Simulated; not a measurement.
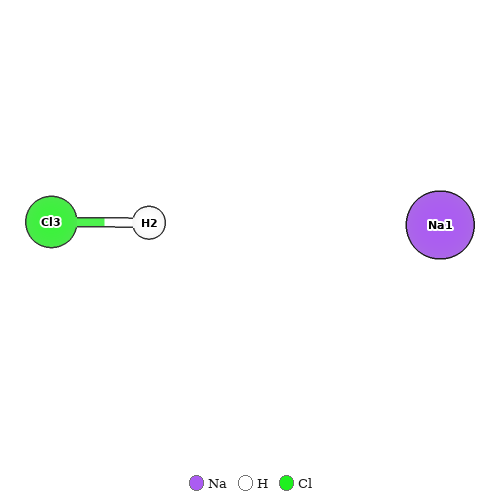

The system is Na⁺ + HCl; the picture shows the reference structure. 
- The first coordinate is: distance Na1–H2; the second: distance H2–Cl3.
- Nothing is relaxed (the angle Na1–H2–Cl3 is fixed at 180 degrees).
- The scan uses a 9 × 9 grid.
- Points are written as (first, second).
- All energies are given in kJ/mol relative to Na with charge +1 far from the relaxed HCl (each part in its own basis).
- The restricted reference is unstable at some or all points, so the energies there are unreliable.
- Computed with RHF-CCSD(T), frozen core/def2-TZVPD.

Its coordinates:

```yaml
atoms:
  - { symbol: Na, position_ang: [-3.5760, 0.0000, 0.0000] }
  - { symbol: H, position_ang: [0.0000, 0.0000, 0.0000] }
  - { symbol: Cl, position_ang: [1.1980, 0.0000, 0.0000] }
```

Range: distance Na1–H2 from 1.576 to 3.576 Å; distance H2–Cl3 from 1.064 to 3.064 Å.

Question: What landscape does the calculation give?

Answer: The lowest grid point is at (3.576 Å, 1.198 Å), 31 kJ/mol from Na with charge +1 far from the relaxed HCl (each part in its own basis). It lies in a valley that leaves the map towards separated partners. The highest grid point, (1.576 Å, 2.745 Å), lies 450 kJ/mol above the lowest.

```tsv
distance H2–Cl3 ↓, distance Na1–H2 →	1.576	1.710	1.906	2.135	2.388	2.662	2.952	3.257	3.576
3.064	474	441	415	403	400	401	404	406	407
2.745	481	448	420	406	401	400	401	402	403
2.440	463	430	403	388	381	379	378	378	378
2.150	411	379	352	336	329	325	323	321	320
1.876	323	292	266	251	242	237	234	231	229
1.623	216	187	162	147	138	132	128	125	122
1.394	128	100	77	62	53	47	43	39	36
1.198	117	91	69	55	47	41	37	34	31
1.064	210	185	164	151	144	138	134	131	128
```

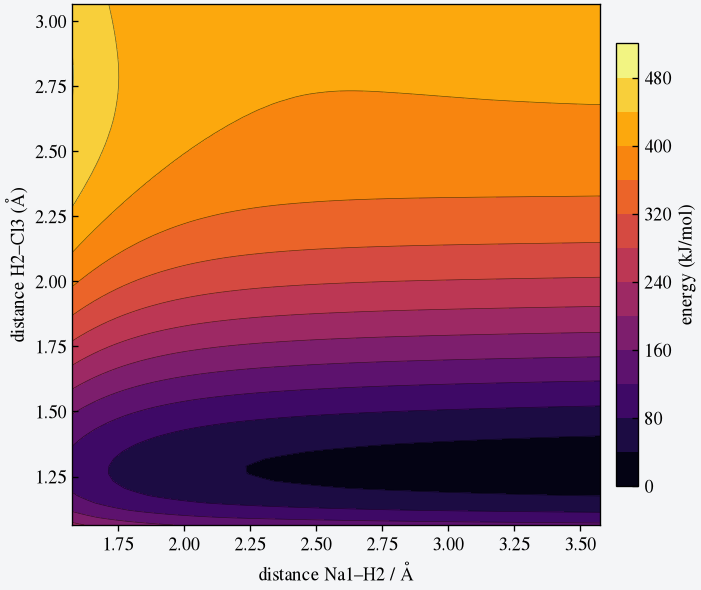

Drawn: filled contours. Between grid points the surface is interpolated.

Each point was launched as `dft run input.yaml --threads 1 --pin off --max-ram 2560MiB --backend cpu --events-out ev --progress --plain --runs-dir out`. Time for the 81 points that were run: 33 min on 1 thread of Intel(R) Xeon(R) Platinum 8259CL CPU @ 2.50GHz (Skylake/Cascade Lake), with other jobs on the host.
